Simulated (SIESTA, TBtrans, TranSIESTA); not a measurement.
# Green-function transport: Sn chain with one bond drawn out by 2.0 Å, part 3 of 3

Aim: the current through Sn chain with one bond drawn out by 2.0 Å as the bias grows, with the potential solved under bias. The current runs along the third cell vector; the first and last atoms are layers of the leads.

SIESTA 5.4.2, TranSIESTA 5.4.2 and TBtrans 5.4.2; LDA, numerical atomic orbitals (SZP), PseudoDojo norm-conserving files converted to PSML; Green functions with half-infinite leads (the session's first sound run).

So far, transmission at the Fermi level: step 4 (T(E) at 0 V) 0.200; step 6 (bias 0.3 V) 0.196. Also open channels of the lead: step 4 3.00.

**8. Transmission and current under bias, bias 0.6 V**

This step: LDA, numerical atomic orbitals (SZP), PseudoDojo norm-conserving files converted to PSML; open system by non-equilibrium Green functions (TBtrans 5.4.2).

TBT.fdf

```
TS.Voltage 0.6 eV
%block TBT.k
  1 0 0 0.0
  0 1 0 0.0
  0 0 1 0.0
%endblock TBT.k
%block TBT.Contour.line
  from -2.0125 eV to 2.0125 eV
  delta 0.025 eV
  method mid-rule
%endblock TBT.Contour.line
TBT.T.Bulk true
TBT.DOS.Gf true
TBT.T.Eig 3
TBT.Elecs.Eta 0.0001 eV
TBT.DOS.A true
TBT.Current.Orb true
%include DEV.fdf
```

Started as:

```sh
$ OMP_NUM_THREADS=1 mpirun -n 2 tbtrans TBT.fdf > main.tbt0.6.out
```

Output:

```text
[set-up: chosen lines alone; mixer, timer, moment and ruler lines and repeats of a warning are left out throughout]
                           *  WELCOME TO TBtrans  *
reinit: Reading from file TBT.fdf
reinit: System Label: DEV
tbt: Number of transport k-points = 1
tbt: Electronic temperature (reference)             =  300.0000 K
tbt: Voltage                                        =    0.6000 Volts
tbt:           >> Electrodes <<
tbt: >> Left
tbt:   Chemical shift                               =    0.300000 eV
tbt:   Electronic temperature                       =  300.000000 K
[...]
tbt:   Chemical shift                               =   -0.300000 eV
tbt:   Electronic temperature                       =  300.000000 K
tbt:   Electrode self-energy imaginary Eta          =  0.1000E-03 eV
ts:              >> TBtrans contour <<
 Left principal cell is perfect!
 Right principal cell is perfect!
Region (4): [A]-device
  [ 4 -- 7 ]
  [ 1 -- 3 ]
  [ 4 -- 5 ]
  [ 8 -- 10 ]
  [ 6 -- 7 ]
Region (3): [TRI] device region
tbt: [memory] sum of electrode and sparse: 426.508 kB
tbt: Estimated file size of DEV.TBT.nc: 1.573 MB
[...]
Currents (ensure entire Fermi function window):
Left -> Right, V [V] / I [A]: 0.600000     V / 0.423253E-05 A
Left -> Right, V [V] / P [W]: 0.600000     V / -.119374E-05 W
```

The job ended after 1.6 s (2 MPI ranks of Arm Neoverse V1, shared host; peak memory 0.18 GiB).

One spin; bias 0.6 V. Table of transmission by energy, zero at the mean Fermi level:

```csv
energy (eV),transmission
-2.0000,0.0467
-1.7500,0.0568
-1.5000,0.0666
-1.2500,0.0767
-1.0000,0.0873
-0.7500,0.0984
-0.5000,0.112
-0.2500,0.153
0.0000,0.187
0.2500,0.203
0.5000,0.212
0.7500,0.220
1.0000,0.231
1.2500,0.245
1.5000,0.260
1.7500,0.277
2.0000,0.295
```

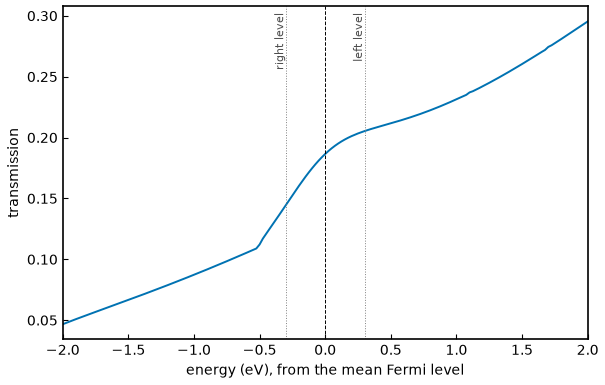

Transmission, plotted against energy.

The current is 8.47 μA for both spins, so I/V is 0.182 G0. TBtrans prints one spin, half of that.

**9. Self-consistent junction under bias, bias 0.9 V**

This step: LDA, numerical atomic orbitals (SZP), PseudoDojo norm-conserving files converted to PSML; open system by non-equilibrium Green functions (TranSIESTA 5.4.2).

The bias moves on to 0.9 V from the last converged density.

DEV.fdf

```
SystemLabel DEV
NumberOfAtoms 10
NumberOfSpecies 1
%block ChemicalSpeciesLabel
  1 50 Sn
%endblock ChemicalSpeciesLabel
LatticeConstant 1.0 Ang
%block LatticeVectors
  9.000000 0.000000 0.000000
  0.000000 9.000000 0.000000
  0.000000 0.000000 29.500000
%endblock LatticeVectors
AtomicCoordinatesFormat Ang
%block AtomicCoordinatesAndAtomicSpecies
  4.500000 4.500000 1.375000 1
  4.500000 4.500000 4.125000 1
  4.500000 4.500000 6.875000 1
  4.500000 4.500000 9.625000 1
  4.500000 4.500000 12.375000 1
  4.500000 4.500000 17.125000 1
  4.500000 4.500000 19.875000 1
  4.500000 4.500000 22.625000 1
  4.500000 4.500000 25.375000 1
  4.500000 4.500000 28.125000 1
%endblock AtomicCoordinatesAndAtomicSpecies
XC.Functional LDA
XC.Authors PW92
PAO.BasisSize SZP
PAO.EnergyShift 0.01 Ry
PAO.SplitNorm 0.15
Mesh.Cutoff 250 Ry
ElectronicTemperature 300 K
Spin non-polarized
MaxSCFIterations 120
SCF.MustConverge true
SCF.DM.Tolerance 0.002
SCF.H.Tolerance 0.03 eV
TS.SCF.DM.Tolerance 0.0001
TS.SCF.H.Tolerance 3.675e-04 Ry
SCF.Mixer.Method Pulay
SCF.Mixer.Weight 0.1
SCF.Mixer.History 4
WriteMullikenPop 1
%block kgrid.MonkhorstPack
  1 0 0 0.0
  0 1 0 0.0
  0 0 6 0.0
%endblock kgrid.MonkhorstPack
%block TS.Elecs
  Left
  Right
%endblock TS.Elecs
%block TS.Elec.Left
  HS ELEC.TSHS
  chemical-potential Left
  semi-inf-direction -A3
  electrode-position 1
  bulk true
  Eta 0.0001 eV
  Out-of-core true
  tbt.Out-of-core false
%endblock TS.Elec.Left
%block TS.Elec.Right
  HS ELEC.TSHS
  chemical-potential Right
  semi-inf-direction +A3
  electrode-position end -1
  bulk true
  Eta 0.0001 eV
  Out-of-core true
  tbt.Out-of-core false
%endblock TS.Elec.Right
%block TS.ChemPots
  Left
  Right
%endblock TS.ChemPots
%block TS.ChemPot.Left
  mu V/2
  contour.eq
    begin
      C-Left
      T-Left
    end
%endblock TS.ChemPot.Left
%block TS.Contour.C-Left
  part circle
  from -50.0 eV + V/2 to -10 kT + V/2
  points 25
  method g-legendre
%endblock TS.Contour.C-Left
%block TS.Contour.T-Left
  part tail
  from prev to inf
  points 10
  method g-fermi
%endblock TS.Contour.T-Left
%block TS.ChemPot.Right
  mu -V/2
  contour.eq
    begin
      C-Right
      T-Right
    end
%endblock TS.ChemPot.Right
%block TS.Contour.C-Right
  part circle
  from -50.0 eV - V/2 to -10 kT - V/2
  points 25
  method g-legendre
%endblock TS.Contour.C-Right
%block TS.Contour.T-Right
  part tail
  from prev to inf
  points 10
  method g-fermi
%endblock TS.Contour.T-Right
TS.Elecs.Neglect.Principal true
TS.Contours.Eq.Pole 2.5 eV
%block TS.Contours.nEq
  neq
%endblock TS.Contours.nEq
%block TS.Contour.nEq.neq
  part line
  from -|V|/2 - 5 kT to |V|/2 + 5 kT
  delta 0.02 eV
  method mid-rule
%endblock TS.Contour.nEq.neq
SaveElectrostaticPotential true
DM.UseSaveDM true
SolutionMethod transiesta
TS.Voltage 0.9 eV
TS.SCF.dQ.Converge false
TS.Contours.nEq.Eta 0.005 eV
```

Started as:

```sh
$ OMP_NUM_THREADS=1 mpirun -n 2 siesta DEV.fdf > main.scf0.9.out
```

Output:

```text
[...]
initatomlists: Number of atoms, orbitals, and projectors:     10   140   180
siesta: k-grid: Number of k-points = 4
ts: Voltage                                         =    0.9000 Volts
Attempting to read DM, EDM from TSDE file... Succeeded...
InitMesh: MESH = 90 x 90 x 288 = 2332800
[...]
iscf     Eharris(eV)        E_KS(eV)     FreeEng(eV)     dDmax    Ef(eV) dHmax(eV)
[...]
ts-scf:    7   -25362.523526   -25362.531015   -25362.531015  0.000682 -4.552082  0.016282
ts-q:    55.074    41.155     0.885    41.155     0.884 -0.705E-02
[...]
ts-q:    55.073    41.155     0.885    41.155     0.884 -0.743E-02
ts-scf:   10   -25362.541953   -25362.543370   -25362.543370  0.000069 -4.552082  0.003397
[...]
SCF Convergence by DM+H criterion
max |DM_out - DM_in|         :     0.0000689543
max |H_out - H_in|      (eV) :     0.0033967240
     Q(TS) - Q(dev)          :    -0.0074279568
SCF cycle converged after 10 iterations
Total charge                  [Q]  :    139.99257
Excess charge                [dQ]  : -7.42796E-03
siesta:         Total =  -21350.190403
siesta:         Fermi =      -4.552082
dhscf: Vacuum level (max, mean) =    0.501279   -0.110406 eV
Job completed
```

It took 10 s on 2 MPI ranks; peak memory 0.7 GiB.

Electrostatic, mean over the points within 1.5 Å of the atoms' projections. The potential energy less that at 0 V, bias 0.9 V by z:

```csv
z (Å),"potential energy less that at 0 V, bias 0.9 V (eV)"
0,0.450
2,0.438
4,0.427
6,0.423
8,0.424
10,0.436
12,0.515
14,0.235
16,-0.391
18,-0.500
20,-0.446
22,-0.431
24,-0.427
26,-0.433
28,-0.444
```

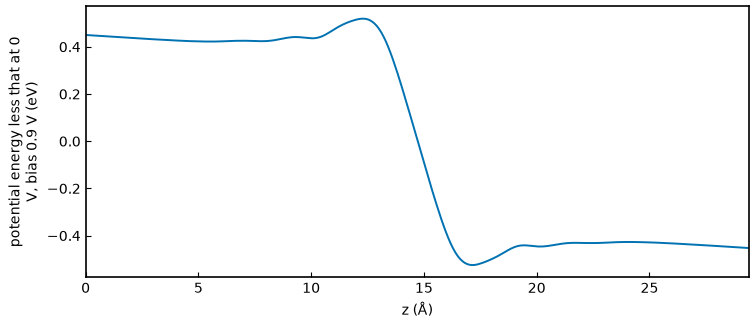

Potential energy less that at 0 V, bias 0.9 V, plotted against z.

The open region is not held to a fixed charge; it ends 0.0074 electron under neutrality, which is small.

**10. Transmission and current under bias, bias 0.9 V**

This step: LDA, numerical atomic orbitals (SZP), PseudoDojo norm-conserving files converted to PSML; open system by non-equilibrium Green functions (TBtrans 5.4.2).

TBT.fdf, as its differences from that of step 8:

```diff
@@ -1,2 +1,2 @@
-TS.Voltage 0.6 eV
+TS.Voltage 0.9 eV
 %block TBT.k
```

Started as:

```sh
$ OMP_NUM_THREADS=1 mpirun -n 2 tbtrans TBT.fdf > main.tbt0.9.out
```

Output:

```text
[set-up: chosen lines alone; mixer, timer, moment and ruler lines and repeats of a warning are left out throughout]
                           *  WELCOME TO TBtrans  *
reinit: Reading from file TBT.fdf
reinit: System Label: DEV
tbt: Number of transport k-points = 1
tbt: Electronic temperature (reference)             =  300.0000 K
tbt: Voltage                                        =    0.9000 Volts
tbt:           >> Electrodes <<
tbt: >> Left
tbt:   Chemical shift                               =    0.450000 eV
tbt:   Electronic temperature                       =  300.000000 K
[...]
tbt:   Chemical shift                               =   -0.450000 eV
tbt:   Electronic temperature                       =  300.000000 K
tbt:   Electrode self-energy imaginary Eta          =  0.1000E-03 eV
ts:              >> TBtrans contour <<
 Left principal cell is perfect!
 Right principal cell is perfect!
Region (4): [A]-device
  [ 4 -- 7 ]
  [ 1 -- 3 ]
  [ 4 -- 5 ]
  [ 8 -- 10 ]
  [ 6 -- 7 ]
Region (3): [TRI] device region
tbt: [memory] sum of electrode and sparse: 426.508 kB
tbt: Estimated file size of DEV.TBT.nc: 1.573 MB
[...]
Currents (ensure entire Fermi function window):
Left -> Right, V [V] / I [A]: 0.900000     V / 0.583832E-05 A
Left -> Right, V [V] / P [W]: 0.900000     V / -.233998E-05 W
```

The job ended after 1.5 s (2 MPI ranks; peak memory 0.18 GiB).

One spin; bias 0.9 V. The transmission by energy, zero at the mean Fermi level:

```csv
energy (eV),transmission
-2.000,0.0444
-1.500,0.0663
-1.000,0.0873
-0.500,0.110
0.000,0.172
0.500,0.212
1.000,0.234
1.500,0.262
2.000,0.296
```

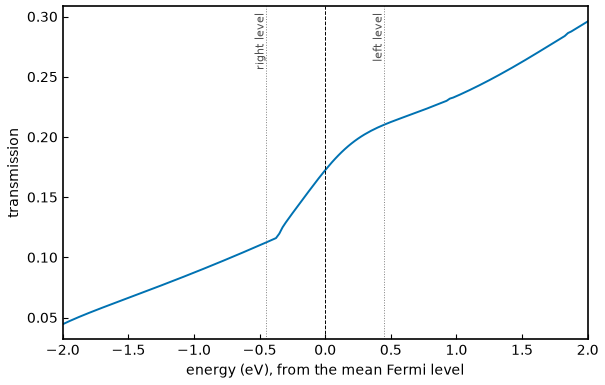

Transmission against energy.

The current is 11.7 μA for both spins, so I/V is 0.167 G0. TBtrans prints one spin, half of that.

**11. Self-consistent junction under bias, bias 1.2 V**

This step: LDA, numerical atomic orbitals (SZP), PseudoDojo norm-conserving files converted to PSML; open system by non-equilibrium Green functions (TranSIESTA 5.4.2).

The bias moves on to 1.2 V from the last converged density.

DEV.fdf, as its differences from that of step 9:

```diff
@@ -130,3 +130,3 @@
 SolutionMethod transiesta
-TS.Voltage 0.9 eV
+TS.Voltage 1.2 eV
 TS.SCF.dQ.Converge false
```

Started as:

```sh
$ OMP_NUM_THREADS=1 mpirun -n 2 siesta DEV.fdf > main.scf1.2.out
```

Output:

```text
[...]
initatomlists: Number of atoms, orbitals, and projectors:     10   140   180
siesta: k-grid: Number of k-points = 4
ts: Voltage                                         =    1.2000 Volts
Attempting to read DM, EDM from TSDE file... Succeeded...
InitMesh: MESH = 90 x 90 x 288 = 2332800
[...]
iscf     Eharris(eV)        E_KS(eV)     FreeEng(eV)     dDmax    Ef(eV) dHmax(eV)
[...]
ts-scf:    6   -25362.310783   -25362.502926   -25362.502926  0.004813 -4.552082  0.023183
ts-q:    55.073    41.155     0.886    41.155     0.882 -0.911E-02
[...]
ts-q:    55.074    41.155     0.885    41.155     0.883 -0.738E-02
ts-scf:    9   -25362.506592   -25362.507350   -25362.507350  0.000027 -4.552082  0.004281
[...]
SCF Convergence by DM+H criterion
max |DM_out - DM_in|         :     0.0000271814
max |H_out - H_in|      (eV) :     0.0042810375
     Q(TS) - Q(dev)          :    -0.0073837323
SCF cycle converged after 9 iterations
Total charge                  [Q]  :    139.99262
Excess charge                [dQ]  : -7.38373E-03
siesta:         Total =  -21350.154383
siesta:         Fermi =      -4.552082
dhscf: Vacuum level (max, mean) =    0.651279   -0.110028 eV
Job completed
```

It took 9.6 s on 2 MPI ranks; peak memory 0.63 GiB.

Electrostatic, mean over the points within 1.5 Å of the atoms' projections. Table of potential energy less that at 0 V, bias 1.2 V by z:

```csv
z (Å),"potential energy less that at 0 V, bias 1.2 V (eV)"
0.0,0.600
2.5,0.580
5.0,0.566
7.5,0.568
10.0,0.585
12.5,0.693
15.0,-0.118
17.5,-0.692
20.0,-0.596
22.5,-0.577
25.0,-0.573
27.5,-0.589
```

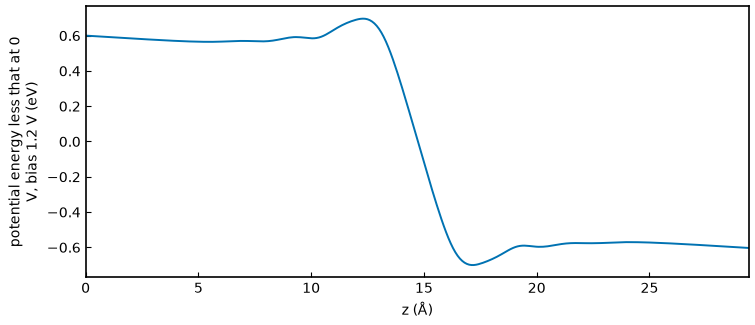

Potential energy less that at 0 V, bias 1.2 V, plotted against z.

The open region is not held to a fixed charge; it ends 0.0074 electron under neutrality, which is small.

**12. Side by side**

The runs compared:

```csv
bias (V),excess charge of the open region (e)
0.3,-0.00677
0.6,-0.00689
0.9,-0.00743
1.2,-0.00738
```

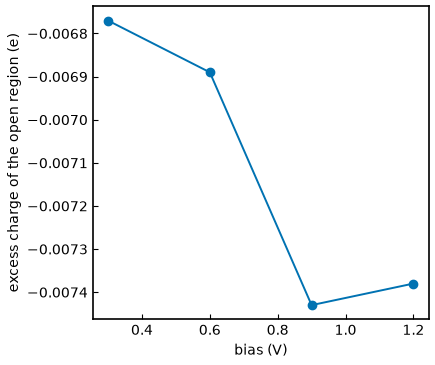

The series as plots.

The runs together. The potential energy less that at 0 V by z:

```csv
z (Å),0.3 (eV),0.6 (eV),0.9 (eV),1.2 (eV)
0.0,0.150,0.300,0.450,0.600
2.5,0.144,0.289,0.435,0.580
5.0,0.140,0.281,0.423,0.566
7.5,0.140,0.283,0.424,0.568
10.0,0.145,0.291,0.436,0.585
12.5,0.171,0.345,0.516,0.693
15.0,-0.0286,-0.0591,-0.0910,-0.118
17.5,-0.170,-0.342,-0.518,-0.692
20.0,-0.146,-0.294,-0.446,-0.596
22.5,-0.141,-0.286,-0.431,-0.577
25.0,-0.142,-0.285,-0.429,-0.573
27.5,-0.147,-0.294,-0.441,-0.589
```

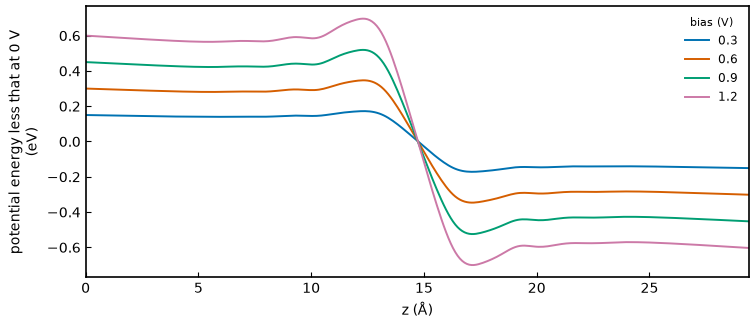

Potential energy less that at 0 V, plotted against z.

**13. Transmission and current under bias, bias 1.2 V**

This step: LDA, numerical atomic orbitals (SZP), PseudoDojo norm-conserving files converted to PSML; open system by non-equilibrium Green functions (TBtrans 5.4.2).

TBT.fdf, as its differences from that of step 10:

```diff
@@ -1,2 +1,2 @@
-TS.Voltage 0.9 eV
+TS.Voltage 1.2 eV
 %block TBT.k
```

Started as:

```sh
$ OMP_NUM_THREADS=1 mpirun -n 2 tbtrans TBT.fdf > main.tbt1.2.out
```

Output:

```text
[set-up: chosen lines alone; mixer, timer, moment and ruler lines and repeats of a warning are left out throughout]
                           *  WELCOME TO TBtrans  *
reinit: Reading from file TBT.fdf
reinit: System Label: DEV
tbt: Number of transport k-points = 1
tbt: Electronic temperature (reference)             =  300.0000 K
tbt: Voltage                                        =    1.2000 Volts
tbt:           >> Electrodes <<
tbt: >> Left
tbt:   Chemical shift                               =    0.600000 eV
tbt:   Electronic temperature                       =  300.000000 K
[...]
tbt:   Chemical shift                               =   -0.600000 eV
tbt:   Electronic temperature                       =  300.000000 K
tbt:   Electrode self-energy imaginary Eta          =  0.1000E-03 eV
ts:              >> TBtrans contour <<
 Left principal cell is perfect!
 Right principal cell is perfect!
Region (4): [A]-device
  [ 4 -- 7 ]
  [ 1 -- 3 ]
  [ 4 -- 5 ]
  [ 8 -- 10 ]
  [ 6 -- 7 ]
Region (3): [TRI] device region
tbt: [memory] sum of electrode and sparse: 426.508 kB
tbt: Estimated file size of DEV.TBT.nc: 1.573 MB
[...]
Currents (ensure entire Fermi function window):
Left -> Right, V [V] / I [A]:  1.20000     V / 0.735783E-05 A
Left -> Right, V [V] / P [W]:  1.20000     V / -.380124E-05 W
```

Elapsed: 1.5 s, on 2 MPI ranks; peak memory 0.18 GiB.

One spin; bias 1.2 V. The transmission by energy, zero at the mean Fermi level:

```csv
energy (eV),transmission
-2.000,0.0389
-1.500,0.0656
-1.000,0.0871
-0.500,0.110
0.000,0.157
0.500,0.212
1.000,0.237
1.500,0.265
2.000,0.297
```

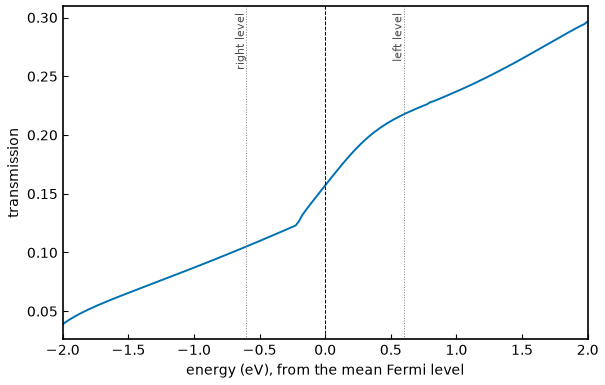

Transmission, plotted against energy.

The current is 14.7 μA for both spins, so I/V is 0.158 G0. TBtrans prints one spin, half of that. By hand: Landauer's sum over the window from -0.6 to 0.6 eV: T at five even points is 0.105, 0.119, 0.157, 0.195, 0.218, Simpson's rule gives a mean of 0.158, and I ≈ 77.48 µS × 0.158 × 1.2 V = 14.7 μA, with sharp Fermi edges.

**14. Comparing the runs**

Results by setting:

```csv
bias (V),"current (A, both spins)"
0.3,4.53e-6
0.6,8.47e-6
0.9,1.17e-5
1.2,1.47e-5
```

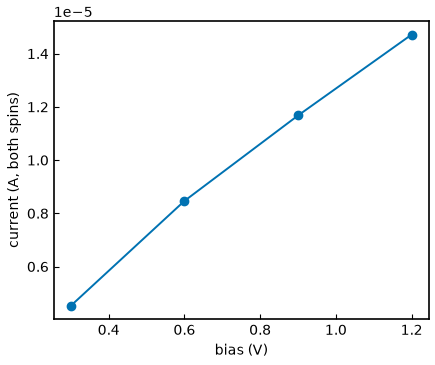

The series as plots.

The runs together. Transmission against energy, zero at the mean Fermi level:

```csv
energy (eV),0.3,0.6,0.9,1.2
-2.0000,0.0476,0.0467,0.0444,0.0389
-1.7500,0.0572,0.0568,0.0560,0.0542
-1.5000,0.0667,0.0666,0.0663,0.0656
-1.2500,0.0767,0.0767,0.0766,0.0763
-1.0000,0.0873,0.0873,0.0873,0.0871
-0.7500,0.0984,0.0984,0.0984,0.0982
-0.5000,0.123,0.112,0.110,0.110
-0.2500,0.167,0.153,0.137,0.122
0.0000,0.196,0.187,0.172,0.157
0.2500,0.206,0.203,0.199,0.190
0.5000,0.211,0.212,0.212,0.212
0.7500,0.219,0.220,0.222,0.225
1.0000,0.230,0.231,0.234,0.237
1.2500,0.244,0.245,0.247,0.250
1.5000,0.259,0.260,0.262,0.265
1.7500,0.276,0.277,0.279,0.281
2.0000,0.295,0.295,0.296,0.297
```

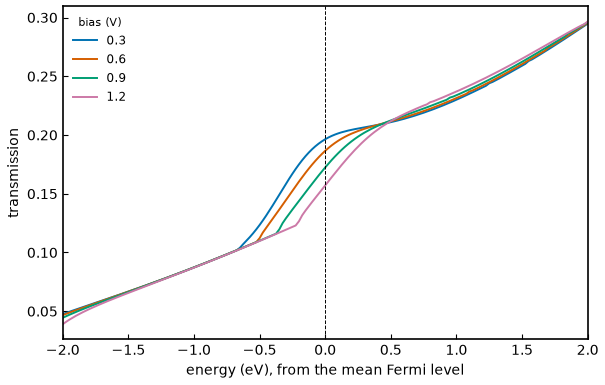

Transmission, plotted against energy.

**15. Current against voltage**

This step: LDA, numerical atomic orbitals (SZP), PseudoDojo norm-conserving files converted to PSML; open system by non-equilibrium Green functions (SIESTA post-processed).

The currents of all voltages are gathered, beside the estimate that a fixed zero-bias T(E) would give.

The current through one cell, both spins by bias:

```csv
bias (V),self-consistent (μA),from the zero-bias transmission (μA)
0.000,0,0
0.300,4.53,4.61
0.600,8.47,9.05
0.900,11.7,13.2
1.200,14.7,17.1
```

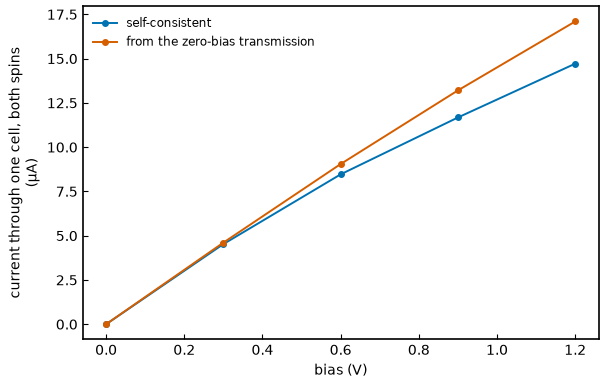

Current through one cell, both spins against bias.

**16. What came out**

```yaml
conductance_first_run: 0.199 G₀
current_at_1p2_v_first_run: 14.7 μA
```

The junction conducts 0.199 G0 at zero bias and carries 14.7 μA at 1.2 V. The junction passes 6.7 % of what the lead's channels allow. At 1.2 V the self-consistent current is 0.86 times what the zero-bias transmission gives. The geometry stands as built, unrelaxed. The leads are evenly spaced chains of single atoms, an idealisation: real ones can dimerise or buckle, and some carry moments. Of the session's 20 records, 8 are not shown: repeated electrode runs and relaxations, cycles of the same form as earlier ones, some side tests of settings, or summaries that rest on unsound runs.

[Logs are printed without paths, hosts, clocks, repeated set-up lines and the standing remarks that a program may print on its own settings, such as how far it seeks lower states.]

[Hosts, paths, dates, database ids (printed as entryN), source tags and the programs' standing remarks are cut or masked in the printed files.]

[The hand estimate by Mott's formula is printed only where it lies within 25 % of the full integral.]
